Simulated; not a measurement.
```csv
atom,x (Å),y (Å),z (Å)
H,0.0061,-0.9866,-0.6295
O,0.6263,-0.3038,-0.9686
C,0.5457,0.7566,-0.2002
H,1.2204,1.5520,-0.5358
O,-0.1743,0.8745,0.7675
H,-0.9928,-0.5007,0.9162
F,-1.2315,-1.3921,0.6505
```

The reactant side of a reaction path; geometry: PBE0-D4/def2-TZVP.

All numbers below come from an electronic-structure code, RKS PBE0-D4/def2-TZVPP.

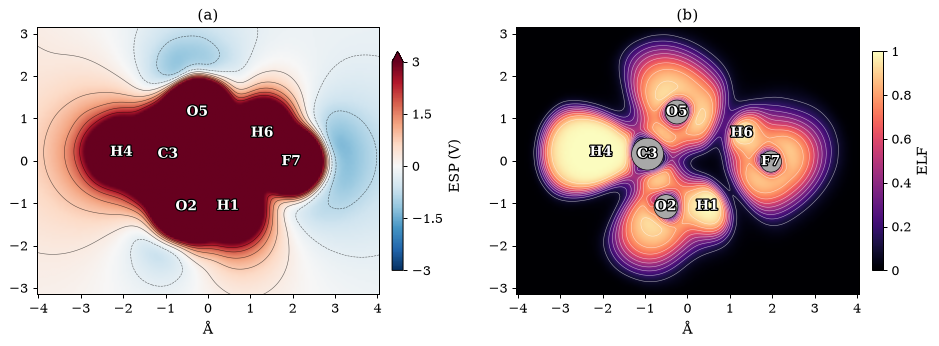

CH₂O₂···HF. (a) molecular electrostatic potential; (b) ELF on the molecular plane. Grey discs cover the atomic cores in the ELF map.

### Interpret the plot.

- The plane passes through H, O, C and F nuclei.
- O5···H6 (1.61 Å): the ELF dips to about 0.25 between them: a closed-shell contact with the geometry of a hydrogen bond.
- C–O (1.21 Å): the ELF peaks at about 0.85 between the atoms (a short, multiple covalent bond).
- F–H (0.96 Å): the ELF climbs to about 1 towards the hydrogen, as it does in any bond to H: a covalent bond by its length.
- C–O (1.31 Å): the ELF peaks at about 0.90 between the atoms: a polar covalent bond.
- O–H (0.98 Å): the ELF climbs to about 1 towards the hydrogen; a covalent bond by its length.
- The ELF also peaks beside O2, F7 and O5, away from the bonds: lone-pair regions.
- Outside the dense part of the complex the potential is most negative (−1.3 V) near F7.

Time and hardware: the PBE0-D4/def2-TZVPP run behind this (7 atoms in its input) took 2 s of wall time on 2 threads of Arm Neoverse V1. Command: `dft run in.yaml --threads 2 --pin off --events-out ev --progress --plain --max-ram 4352MiB`. The host was shared, and the program was a development build.
